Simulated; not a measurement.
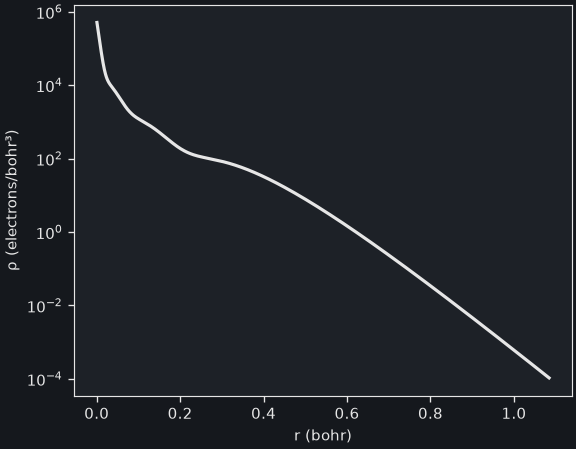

System: the uranium ion U⁴¹⁺, configuration [Kr] 4d10 4f5. Method: non-relativistic Kohn-Sham, LDA (Slater exchange, Perdew-Wang correlation), spin-unpolarised, spherical densities, point nucleus; computed with the in-house radial solver.

```
Z 92
configuration [Kr] 4d10 4f5
relativity non-relativistic
functional lda,pw
spin unpolarised
nucleus point
```

The plot shows the electron density ρ(r) on a logarithmic scale.

What does the plot show?

Answer. The density falls from 510000 electrons/bohr³ at the inner end (r = 0.00055 bohr) to 0.001 at r = 0.975 bohr, a common measure of the size of an atom or ion. At the nucleus d ln ρ/dr is −180 per bohr, near the cusp value −2Z = −184. The steps in the slope mark the shells; the radial density has its minima at 0.021, 0.085 and 0.23 bohr.

The run behind this needed 0.09 s on one thread (processor not recorded).
